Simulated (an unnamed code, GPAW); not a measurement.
# Cutoff, mesh and smearing for 2H-LaBr2 bilayer, AA

How do cutoff, mesh, smearing and the dipole layer change the work function of 2H-LaBr2 bilayer, AA? Where a layer proves gapped, the work function hangs on where the smearing puts the Fermi level, and the band edges take its place.

Program: GPAW 26.7.0 and the unnamed code. Level of theory: unnamed-code plane waves; layer without images along its normal, relaxation of atoms and in-plane cell, with D3(BJ) dispersion, in the first sound run; inputs show where later runs differ. Results are calculated unless marked as measured.

### Step 1. The starting structure

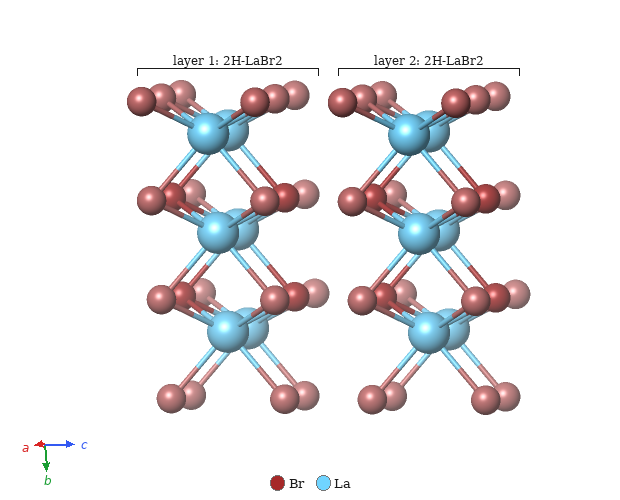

Start, viewed from the side, with the c axis across the page; bromine red, lanthanum blue. 1×2×1 cells are drawn. Some periodic images of atoms are drawn too.

The cell holds 6 atoms: 4 Br and 2 La. Cell: a = 4.191 Å, b = 4.191 Å, c = 27.493 Å, α = 90.0°, β = 90.0°, γ = 120.0°. Regions: layer 1: 2H-LaBr2, 3 atoms (2 Br and 1 La); layer 2: 2H-LaBr2, 3 atoms (2 Br and 1 La). Vacuum lies along c.

### Step 2. Relaxing the atoms

Forces are removed first; all later runs use this geometry.

File input.yaml:

```yaml
crystal:
  lattice:
    - [4.191132, 0.0, 0.0]
    - [-2.095566, 3.6296267826, 0.0]
    - [0.0, 0.0, 27.4932130669]
  atoms:
    - { symbol: Br, position: [0.3333333333, 0.6666666667, 0.2909809043] }
    - { symbol: La, position: [0.0, 0.0, 0.3663923617], spin: 1.0 }
    - { symbol: Br, position: [0.3333333333, 0.6666666667, 0.4418038192] }
    - { symbol: Br, position: [0.3333333333, 0.6666666667, 0.5581961808] }
    - { symbol: La, position: [0.0, 0.0, 0.6336076383], spin: -1.0 }
    - { symbol: Br, position: [0.3333333333, 0.6666666667, 0.7090190957] }
  periodic: [true, true, false]
magnetization:
  spin_polarized: true
kpoints:
  mp_grid: { grid: [9, 9, 1] }
hamiltonian:
  xc: pbe
  dispersion: d3bj
scf:
  occupations: { method: fermi_dirac, width: 0.05 }
relax:
  f_tol: 0.01
  max_steps: 90
  cell: {}
```

Started as:

```bash
$ dft run input.yaml --threads 4 --pin off --max-ram 8192MiB --backend cpu --events-out ev --progress --plain --runs-dir out
```

Numbers of over 12 decimals in the logs are rounded to 6 here.

Output:

```text
Warning: crystal.periodic: the lattice vector that does not repeat stood 0.000° off the slab's normal, 27.493 Å along it as the deck builds it. The run solves the slab on a vector along the normal, 46.786 Å long, with every atom where it was (on the deck's vector they left 16.00 Å outside them, and the widest stretch free of ions among them is 3.20 Å). A fractional position that the run reports is one of the run's ce [...]
crystal.periodic: the lattice vector that does not repeat stood 0.000° off the slab's normal, 27.493 Å along it as the deck builds it. The run solves the slab on a vector along the normal, 46.786 Å long, with every atom where it was (on the deck's vector they left 16.00 Å outside them, and the widest stretch free of ions among them is 3.20 Å). A fractional position that the run reports is one of the run's cell, which [...]
Engine: dft, x86_64-unknown-linux-gnu
Pseudopotentials: kind: paw
Pseudopotential: Br, paw, valence charge 7, recommended cutoff 420 eV (normal), Br.paw
Pseudopotential: La, paw, valence charge 11, recommended cutoff 420 eV (normal), La.paw
Functional definition: PBE
  parameter kappa = 0.804
  parameter beta = 0.066725
  exchange = pbe_x(kappa = kappa, mu = beta*pi^2/3)
  correlation = pbe_c(beta = beta)
Crystal: 6 atoms, lattice volume = 711.727 Å³
Basis set: ecut = 420 eV, 13723 PW (Γ), exchange–correlation on 60×60×640 points (8 copies of the dense FFT grid, shifted against one another)
Bands: 32, of which v1, the nominal top of the filled ones, is band 25 counted from 1 (24 counted from 0)
Symmetry: 6 space group operations
Space group: P3m1 (ITA 156), of the structure as read, at distance tolerance 8.9e-5 Å
Magnetic group: BNS 187.212 (UNI 1442), of the structure as read, at distance tolerance 8.9e-5 Å
k-points: 12 of 81 (time reversal used)
Non-local potential: Br, projectors of the file, l = 0: 2, l = 1: 2, l = 2: 2
Non-local potential: La, projectors of the file, l = 0: 3, l = 1: 2, l = 2: 2, l = 3: 3
PAW form: soft (Blöchl's): semilocal exchange-correlation on the pseudo side does not see the compensation charge
PAW one-centre angular grid: Br, 110 points (default); XC on 64 Gauss nodes
PAW one-centre angular grid: La, 590 points (default); XC on 64 Gauss nodes
Initial density: superposition of atomic densities (neutral atoms: chi_scale 0, normalization atom)
Starting moments: Σ|m| = 2 μB on 2 of 6 sites
Initial wavefunctions: pseudopotential atomic-orbital guess
Functional: x = pbe(κ = 0.804, μ = 0.219515), c = pbe(β = 0.066725)
iter 1 solved again at ethr=2.37e-3 eV; its pass at ethr=3.10e-3 eV (dr2=1.19e0 eV) is discarded
SCF iter   1: F=—  HF=-23644.538964 eV  |F-HF|=—  |Δ(HF+E_count)|=         —  Δρ=5.63e-3 (↑5.63e-3 ↓5.63e-3)  dr2=1.19e0  dr2_m=6.46e-2  M=-0.000 μB ∫|m|=1.762 μB  β_m=0.30  ethr=2.37e-3  ⟨swp⟩=1.0  Hψ=5827  notcnv=0
Mixer restart at iter 1: flushing history
preconditioner: auto → Resta (q_TF=auto, 1.753 Å⁻¹)  ε∞=3.0  [insulator: Δε(μ)=0.135 eV  Ē_g=4.984 eV  σ=0.050 eV  W_gap=0.59  n_scr=56 (ndim 8)  ℏωp=7.1 eV  f_vac=0.672  D(μ)=2.93/eV (n_scr^D=12)  ε∞_Penn≈3.0  vacuum switching on, ρ_ref=1.8e-3 e/Å³]
spin=Collinear: Resta preconditioning applied to the charge; magnetization (m = ρ↑ − ρ↓) channel mixes plain (no charge-response kernel on spin).
SCF iter   2: F=—  HF=-23644.473929 eV  |F-HF|=—  |Δ(HF+E_count)|=   6.50e-2  Δρ=3.95e-3 (↑3.92e-3 ↓3.95e-3)  dr2=5.87e-1  dr2_m=3.29e-2  M=0.000 μB ∫|m|=1.914 μB  β_m=0.62  ethr=2.37e-3  ⟨swp⟩=4.6  Hψ=1217  notcnv=0  defer=7
SCF iter   3: F=—  HF=-23644.652746 eV  |F-HF|=—  |Δ(HF+E_count)|=   1.79e-1  Δρ=1.43e-3 (↑1.30e-3 ↓1.43e-3)  dr2=7.07e-2  dr2_m=1.12e-3  M=0.000 μB ∫|m|=2.020 μB  β_m=0.75  ethr=1.17e-3  ⟨swp⟩=6.0  Hψ=2142  notcnv=0  defer=2
SCF iter   4: F=—  HF=-23644.637478 eV  |F-HF|=—  |Δ(HF+E_count)|=         —  Δρ=4.15e-4 (↑4.14e-4 ↓4.15e-4)  dr2=5.57e-3  dr2_m=4.71e-4  M=0.000 μB ∫|m|=2.012 μB  β_m=0.75  ethr=1.41e-4  ⟨swp⟩=6.8  Hψ=2246  notcnv=0  defer=1
SCF iter   5: F=—  HF=-23644.640820 eV  |F-HF|=—  |Δ(HF+E_count)|=   3.34e-3  Δρ=2.19e-4 (↑2.10e-4 ↓2.19e-4)  dr2=2.28e-3  dr2_m=5.46e-5  M=0.000 μB ∫|m|=2.010 μB  β_m=0.80  ethr=1.11e-5  ⟨swp⟩=3.4  Hψ=1775  notcnv=0
SCF iter   6: F=—  HF=-23644.640601 eV  |F-HF|=—  |Δ(HF+E_count)|=   2.18e-4  Δρ=7.60e-5 (↑7.60e-5 ↓7.10e-5)  dr2=1.81e-4  dr2_m=1.19e-5  M=0.000 μB ∫|m|=2.011 μB  β_m=0.80  ethr=4.57e-6  ⟨swp⟩=3.6  Hψ=1722  notcnv=0
SCF iter   7: F=—  HF=-23644.640530 eV  |F-HF|=—  |Δ(HF+E_count)|=   7.19e-5  Δρ=2.39e-5 (↑2.20e-5 ↓2.39e-5)  dr2=2.69e-5  dr2_m=5.00e-7  M=-0.000 μB ∫|m|=2.010 μB  β_m=0.80  ethr=3.62e-7  ⟨swp⟩=3.3  Hψ=1811  notcnv=0
SCF iter   8: F=—  HF=-23644.640524 eV  |F-HF|=—  |Δ(HF+E_count)|=   5.45e-6  Δρ=1.28e-5 (↑1.05e-5 ↓1.28e-5)  dr2=6.51e-6  dr2_m=1.22e-7  M=0.000 μB ∫|m|=2.010 μB  β_m=0.80  ethr=5.39e-8  ⟨swp⟩=3.7  Hψ=1665  notcnv=0
SCF iter   9: F=—  HF=-23644.640522 eV  |F-HF|=—  |Δ(HF+E_count)|=   1.75e-6  Δρ=2.75e-6 (↑2.75e-6 ↓2.52e-6)  dr2=4.31e-7  dr2_m=5.38e-9  M=-0.000 μB ∫|m|=2.010 μB  β_m=0.81  ethr=1.30e-8  ⟨swp⟩=2.9  Hψ=1501  notcnv=0
SCF iter  10: F=—  HF=-23644.640522 eV  |F-HF|=—  |Δ(HF+E_count)|=   2.68e-8  Δρ=6.35e-7 (↑6.35e-7 ↓6.28e-7)  dr2=4.10e-8  dr2_m=5.83e-10  M=0.000 μB ∫|m|=2.010 μB  β_m=0.80  ethr=8.62e-10  ⟨swp⟩=3.8  Hψ=1752  notcnv=0
SCF iter  11: F=-23644.640522 eV  HF=-23644.640522 eV  |F-HF|=9.50e-9  |Δ(HF+E_count)|=   1.98e-9  Δρ=3.72e-7 (↑2.75e-7 ↓3.72e-7)  dr2=1.16e-8  dr2_m=1.10e-10  M=-0.000 μB ∫|m|=2.010 μB  ethr=8.20e-11  ⟨swp⟩=3.7  Hψ=3502  notcnv=0
SCF 1 converged in 11 iterations: F = -23644.640522 eV  dr2 = 1.16e-8
  greatest PAW one-centre occupation: 0.971 electrons in one spin orbital (limit 2), on the La atom at site 4 (counted from 0), in its partial waves of l = 0
relax step   1: F+E_penalty+E_count = -23644.64052230 eV  Δ(F+E_penalty+E_count) = +0.000e0 eV  max|allowed force component| = 1.265e0 eV/Å  Δτ_max = 0.0000 Å  P = -4.994 N/m  Ω = 711.727 Å³  fix = [c, alpha, beta]  reactions: c -0.000 N/m  (11 SCF iters, dr2 threshold 1.00e-7 eV, accepted)
Crystal: 6 atoms, lattice volume = 694.884 Å³
Basis set: ecut = 420 eV, 13369 PW (Γ), exchange–correlation on 60×60×640 points (8 copies of the dense FFT grid, shifted against one another)
Initial density: handed on by an earlier stage of this run
Starting moments: Σ|m| = 2 μB on 2 of 6 sites; this step starts from the density that it was given
Initial wavefunctions: those handed on with the density
iter 1 solved again at ethr=9.27e-4 eV; its pass at ethr=3.10e-3 eV (dr2=4.63e-1 eV) is discarded
[...]
SCF iter   4: F=—  HF=-23645.112905 eV  |F-HF|=—  |Δ(HF+E_count)|=   2.18e-4  Δρ=3.24e-5 (↑3.24e-5 ↓3.20e-5)  dr2=3.35e-5  dr2_m=2.02e-6  M=-0.000 μB ∫|m|=2.023 μB  β_m=0.75  ethr=9.63e-7  ⟨swp⟩=3.1  Hψ=1664  notcnv=0  defer=1
SCF iter   5: F=—  HF=-23645.112909 eV  |F-HF|=—  |Δ(HF+E_count)|=   3.72e-6  Δρ=1.02e-5 (↑1.02e-5 ↓1.01e-5)  dr2=3.64e-6  dr2_m=1.00e-7  M=-0.000 μB ∫|m|=2.023 μB  β_m=0.85  ethr=6.71e-8  ⟨swp⟩=3.3  Hψ=1678  notcnv=0
iter 6 did not close the SCF: its close was put off for a magnetic moment that had not settled (scf_convergence_deferred on its scf_iter line)
SCF iter   6: F=-23645.112909 eV  HF=-23645.112909 eV  |F-HF|=7.39e-8  |Δ(HF+E_count)|=   2.01e-7  Δρ=1.72e-6 (↑1.67e-6 ↓1.72e-6)  dr2=1.59e-7  dr2_m=3.37e-9  M=-0.000 μB ∫|m|=2.023 μB  β_m=0.89  ethr=1.20e-9  ⟨swp⟩=4.8  Hψ=4158  notcnv=0
SCF iter   7: F=-23645.112909 eV  HF=-23645.112909 eV  |F-HF|=5.85e-8  |Δ(HF+E_count)|=   1.50e-9  Δρ=8.63e-7 (↑8.63e-7 ↓8.43e-7)  dr2=7.12e-8  dr2_m=9.07e-10  M=-0.000 μB ∫|m|=2.023 μB  ethr=3.18e-10  ⟨swp⟩=2.9  Hψ=2723  notcnv=0
SCF 3 converged in 7 iterations: F = -23645.112909 eV  dr2 = 7.12e-8
  greatest PAW one-centre occupation: 0.971 electrons in one spin orbital (limit 2), on the La atom at site 1 (counted from 0), in its partial waves of l = 0
relax step   3: F+E_penalty+E_count = -23645.11290879 eV  Δ(F+E_penalty+E_count) = -2.676e-2 eV  max|allowed force component| = 6.988e-2 eV/Å  Δτ_max = 0.0828 Å  P = -0.235 N/m  Ω = 679.232 Å³  energy of the carried Pulay correction = +4.362e-4 eV  fix = [c, alpha, beta]  reactions: c -0.000 N/m  (7 SCF iters, dr2 threshold 6.00e-7 eV, accepted)
[...]
relax step   4: F+E_penalty+E_count = -23645.11793570 eV  Δ(F+E_penalty+E_count) = -5.027e-3 eV  max|allowed force component| = 2.121e-2 eV/Å  Δτ_max = 0.0670 Å  P = +0.051 N/m  Ω = 672.410 Å³  energy of the carried Pulay correction = +5.304e-4 eV  fix = [c, alpha, beta]  reactions: c +0.000 N/m  (7 SCF iters, dr2 threshold 3.05e-7 eV, accepted)
[...]
relax step   5: F+E_penalty+E_count = -23645.11855743 eV  Δ(F+E_penalty+E_count) = -6.217e-4 eV  max|allowed force component| = 8.021e-3 eV/Å  Δτ_max = 0.0267 Å  P = +0.016 N/m  Ω = 673.923 Å³  energy of the carried Pulay correction = +5.095e-4 eV  fix = [c, alpha, beta]  reactions: c +0.000 N/m  (7 SCF iters, dr2 threshold 2.81e-8 eV, accepted)
Initial wavefunctions: pseudopotential atomic-orbital guess (no wavefunctions were taken with the density)
iter 1 solved again at ethr=1.30e-7 eV; its pass at ethr=3.10e-3 eV (dr2=6.49e-5 eV) is discarded
SCF iter   1: F=—  HF=-23645.117853 eV  |F-HF|=—  |Δ(HF+E_count)|=         —  Δρ=6.96e-6 (↑6.96e-6 ↓6.95e-6)  dr2=1.86e-7  dr2_m=4.63e-9  M=-0.000 μB ∫|m|=2.024 μB  β_m=0.65  ethr=1.30e-7  ⟨swp⟩=10.3  Hψ=9710  notcnv=0
preconditioner: auto → Resta (q_TF=auto, 1.769 Å⁻¹)  ε∞=2.9  [insulator: Δε(μ)=0.571 eV  Ē_g=5.241 eV  σ=0.050 eV  W_gap=0.99  n_scr=26 (ndim 8)  ℏωp=7.3 eV  f_vac=0.680  D(μ)=0.02/eV (n_scr^D=0)  ε∞_Penn≈2.9  vacuum switching on, ρ_ref=2.0e-3 e/Å³]
spin=Collinear: Resta preconditioning applied to the charge; magnetization (m = ρ↑ − ρ↓) channel mixes plain (no charge-response kernel on spin).
SCF iter   2: F=—  HF=-23645.117949 eV  |F-HF|=—  |Δ(HF+E_count)|=   9.50e-5  Δρ=2.72e-6 (↑2.71e-6 ↓2.72e-6)  dr2=3.48e-8  dr2_m=6.88e-10  M=-0.000 μB ∫|m|=2.024 μB  β_m=0.64  ethr=3.73e-10  ⟨swp⟩=4.5  Hψ=2279  notcnv=0
SCF iter   3: F=—  HF=-23645.117949 eV  |F-HF|=—  |Δ(HF+E_count)|=   1.43e-7  Δρ=4.53e-7 (↑4.53e-7 ↓4.50e-7)  dr2=6.67e-9  dr2_m=1.12e-10  M=-0.000 μB ∫|m|=2.024 μB  β_m=0.58  ethr=6.95e-11  ⟨swp⟩=3.7  Hψ=1757  notcnv=0
SCF iter   4: F=—  HF=-23645.117949 eV  |F-HF|=—  |Δ(HF+E_count)|=   1.99e-9  Δρ=1.03e-7 (↑1.02e-7 ↓1.03e-7)  dr2=1.15e-10  dr2_m=3.09e-12  M=-0.000 μB ∫|m|=2.024 μB  β_m=0.65  ethr=1.33e-11  ⟨swp⟩=2.9  Hψ=1439  notcnv=0
SCF iter   5: F=-23645.117949 eV  HF=-23645.117949 eV  |F-HF|=1.16e-10  |Δ(HF+E_count)|=  2.84e-10  Δρ=2.57e-8 (↑2.57e-8 ↓2.57e-8)  dr2=1.20e-11  dr2_m=3.89e-13  M=-0.000 μB ∫|m|=2.024 μB  ethr=1.00e-12  ⟨swp⟩=9.0  Hψ=5724  notcnv=0
SCF 6 converged in 5 iterations: F = -23645.117949 eV  dr2 = 1.20e-11
relax step   6: F+E_penalty+E_count = -23645.11794868 eV  Δ(F+E_penalty+E_count) = +6.088e-4 eV  max|allowed force component| = 8.019e-3 eV/Å  Δτ_max = 0.0000 Å  P = +0.019 N/m  Ω = 673.923 Å³  fix = [c, alpha, beta]  reactions: c +0.000 N/m  stress off target by 1.93e-2 N/m on what of the cell is left free  SCF on the basis re-selected at this cell (its energy is not comparable with the rows above)  (5 SCF iters)
basis re-selected at this cell: Δ(F+E_penalty+E_count) = +6.088e-4 eV, ΔP = +0.003 N/m vs the last step (what re-selecting the basis moved, of the pressure what is left beyond the Pulay correction that the steps carried, after the strain that the cell walked since its last selection, with what the two solves' SCF thresholds leave and, on support functions, any second-order correction that the steps lacked; it is no m [...]
SCF converged after 5 iterations
Magnetization: -0.0000 μB (25.0000 up, 25.0000 down)
Absolute magnetization: 2.0242 μB (∫|ρ↑−ρ↓|, with the PAW one-centre terms)
Spin contamination: 1.0005 ħ² per cell (⟨S²⟩ above its minimum at these occupations)
Per-site moments (μB) at R_I (Å): [(0.015851, 1.256464), (0.353183, 1.254687), (0.016242, 1.254687), (-0.016243, 1.254684), (-0.353181, 1.254684), (-0.015850, 1.256464)]
Free energy (F): -23645.117949 eV
Harris-Foulkes:  -23645.117949 eV  (|F-HF|=1.16e-10)
Internal energy: -23645.117540 eV  (E = F + TS)
E sigma→0 (E₀):  -23645.117744 eV
Entropy (-TS):   -0.000409 eV (-0.068 meV/atom)
Fermi energy:    -3.895144 eV
--- Per-component energies (eV) ---
  E_band       = -781.431733
  E_kinetic    = 918.167648
  E_local      = -111852.628657  (includes V_loc(G=0)·N_el)
  E_nonlocal   = 474.361054
  E_hartree    = 55281.998280
  E_xc         = -1336.958000
  E_vxc        = -709.754544  (∫ρ·V_xc dr)
  E_paw        = -19821.128500  (= ΣΔE_a)
  E_vpaw       = -175.573439  (= ΣTr[D̂ρ^β])
  E_aug_tail   = -0.000001  (compensation charges beyond the density's cutoff)
  E_ewald      = 52692.444391
  E_disp       = -1.373754  (pairwise vdW)
  E_smearing   = -0.000409  (= −TS)
  E_closure    = 0.000000  (closes the sum)
  Σ components = -23645.117949   (vs F -23645.117949, Δ=0.00e0)
--- Forces (eV/Å), atoms counted from 1 ---
  atom   1  Br     0.00000000    -0.00000000    -0.00698622
  atom   2  La     0.00000000    -0.00000000    -0.00330225
  atom   3  Br     0.00000000     0.00000000     0.00794825
  atom   4  Br     0.00000000     0.00000000    -0.00801888
  atom   5  La     0.00000000    -0.00000000     0.00336731
  atom   6  Br     0.00000000    -0.00000000     0.00699213
  max |Σ_I F_I| component: 3.45e-7 eV/Å
--- 2D stress c σ (N/m, compression-positive) ---
        0.019264      -0.000000       0.000000
       -0.000000       0.019264       0.000000
        0.000000       0.000000       0.000000
  P = ½ c Tr σ = 0.0193 N/m
--- Relaxed structure (5 steps of the walk, 5 accepted, 1 SCFs on fresh bases) ---
  F+E_penalty+E_count = -23645.11794868 eV   max|allowed force component| = 8.019e-3 eV/Å   (the final SCF, on the basis selected at the relaxed cell)
  cell:  # Å, volume = 673.9234 Å³
    - [4.078308, 0, 0]
    - [-2.039154, 3.531918, 0]
    - [0, 0, 46.786426]
  atoms:
    - { symbol: Br, position: [0.333333, 0.666667, 0.171747] }
    - { symbol: La, position: [-1.864714881805494e-18, -2.8783559898885975e-17, 0.213047] }
    - { symbol: Br, position: [0.333333, 0.666667, 0.254202] }
    - { symbol: Br, position: [0.333333, 0.666667, 0.333430] }
    - { symbol: La, position: [1.8646374563456958e-18, -2.8783559898885975e-17, 0.374585] }
    - { symbol: Br, position: [0.333333, 0.666667, 0.415885] }
```

The job ended after 81 s (4 threads of Intel Xeon Platinum 8488C (Sapphire Rapids), shared host; peak memory 1.4 GiB; 5.1 min of CPU time).

Relaxation path:

```
step  energy less that of the first step (eV)  largest force component (eV/Å)  volume (Å³)
   1                                   0.0000                          1.2651       711.73
   2                                  -0.4456                          0.1557       694.88
   3                                  -0.4724                          0.0699       679.23
   4                                  -0.4774                          0.0212       672.41
   5                                  -0.4780                          0.0080       673.92
  6*                                  -0.4774                          0.0080       673.92
```

Relaxation steps marked * repeat the geometry before them on a plane-wave basis chosen anew for their cell, so energy and pressure can jump there.

The run keeps the 6 symmetry operations that it works with, so distortions that break them were not tested.

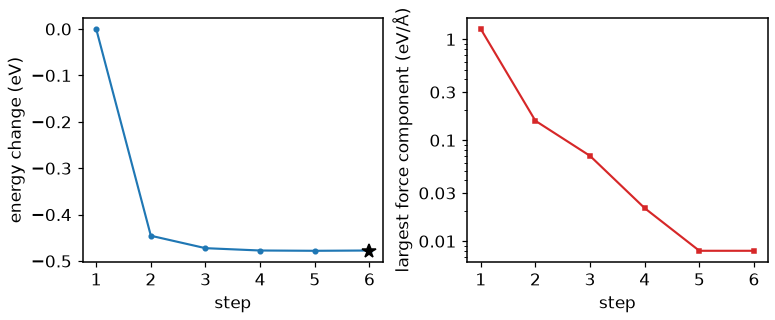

Energy and largest force along the relaxation. Stars mark steps on a basis chosen anew.

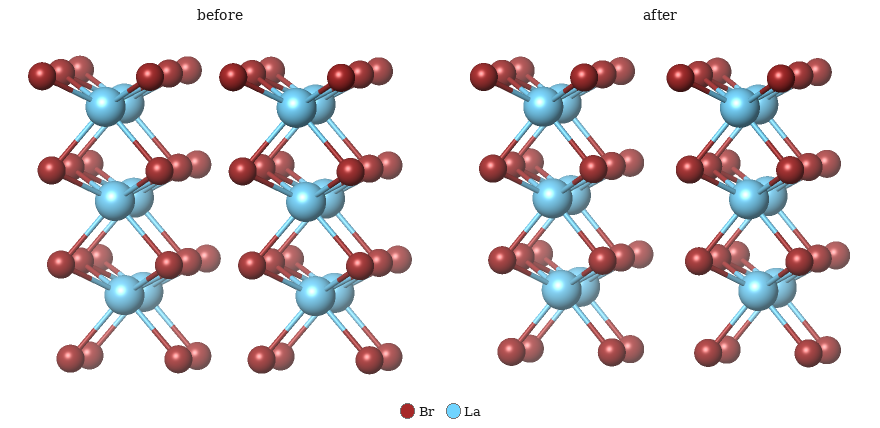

The structure before and after the relaxation, drawn at the same scale.

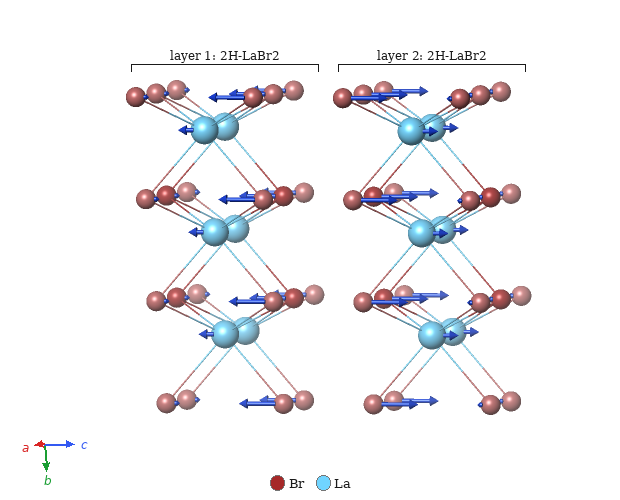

Displacements in the relaxation, exaggerated, measured against the changing cell; the longest in the cell stands for 0.25 Å. 1×2×1 cells are drawn. Some periodic images of atoms are drawn too.

```
cell as run  before  after  change
      a (Å)   4.191  4.078  -2.7 %
      b (Å)   4.191  4.078  -2.7 %
```

The atoms that moved most (Å, along periodic axes as changes of fractional coordinates times the final cell, across vacuum about the mean position):

```
atom     dx     dy      dz  length
 Br4  0.000  0.000   0.253   0.253
 Br3  0.000  0.000  -0.253   0.253
 La2  0.000  0.000  -0.106   0.106
 La5  0.000  0.000   0.106   0.106
 Br6  0.000  0.000  -0.035   0.035
 Br1  0.000  0.000   0.035   0.035
```

The relaxed structure:

```xyz
6
Lattice="4.0783 0.0000 0.0000 -2.0392 3.5319 0.0000 0.0000 0.0000 46.7864" Properties=species:S:1:pos:R:3
Br    0.0000    2.3546    8.0354
La    0.0000    0.0000    9.9677
Br    0.0000    2.3546   11.8932
Br    0.0000    2.3546   15.6000
La    0.0000    0.0000   17.5255
Br    0.0000    2.3546   19.4578
```

This step gave:

```
free energy            : -23645.1179 eV
gap by band count      : 0.5708 eV
absolute magnetization : 2.024 μB
site moments           : 0.01585, 0.3532, 0.01624, -0.01624, -0.3532, -0.01585 μB
symmetry operations    : 6
```

Site moment by atom:

```
atom  site moment (μB)
 Br1             0.016
 La2             0.353
 Br3             0.016
 Br4            -0.016
 La5            -0.353
 Br6            -0.016
```

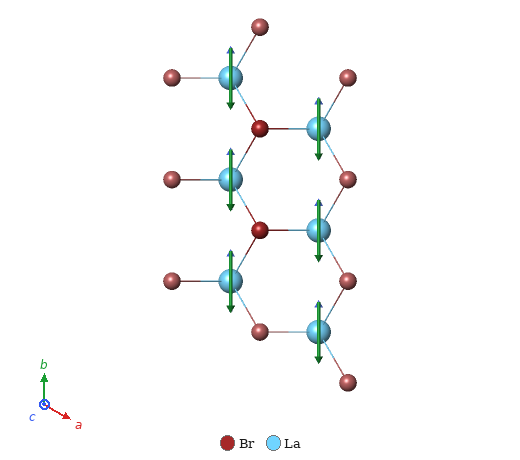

Site moment as arrows, the longest 0.353 μB. Up and down stand for the sign. Arrows give size and sign along the axis of quantisation, drawn up and down the page. The two directions have two colours. 1×2×1 cells are drawn. Some periodic images of atoms are drawn too.

The relaxation lowered the energy of the cell by 0.477 eV.

(Part 1 of 3 ends here.)

[Logs are printed without paths, hosts, clocks, repeated set-up lines and the standing remarks that a program may print on its own settings, such as how far it seeks lower states.]

[Hosts, paths, dates, database ids (printed as entryN), source tags and the programs' standing remarks are cut or masked in the printed files.]
